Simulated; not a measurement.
Level of theory: scalar-relativistic Kohn-Sham, PBE, spin-polarised, spherical densities, finite nucleus. Computed with the in-house radial solver. The occupation of the 7s shell is varied from Ra⁺ ([Rn] 7s1 (high spin)) to Ra ([Rn] 7s2), with spherical fractional occupations. Wanted, and plotted below: the total energy less the straight line between the end points, and the eigenvalue of 7s↓ (the dashed line is minus the energy to take the whole electron out).

The curve is convex (below the straight line), with the largest deviation among the points computed, −0.51 eV, at 0.5. The end points differ by 5.29 eV, the energy to take the electron out. The eigenvalue, which is the slope of the energy (Janak's theorem), moves from −7.23 eV at 0 to −3.28 eV at 1; for a straight line it would stay constant, and a parabola would sag by an eighth of this change, scaled to a whole electron, 0.49 eV. Convexity is the delocalisation error: fractional charges are too low in energy.

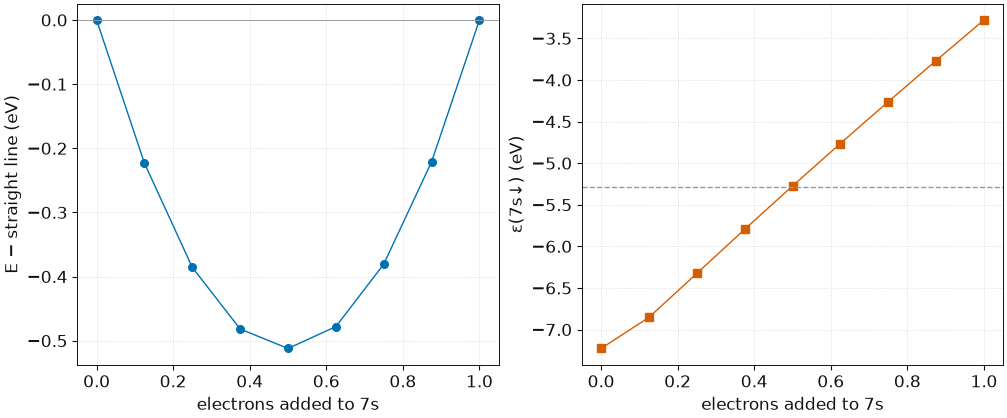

Cost: 9 timed runs behind this took 0.25 to 0.32 s of wall time each (median 0.26 s), on one thread (processor not recorded).
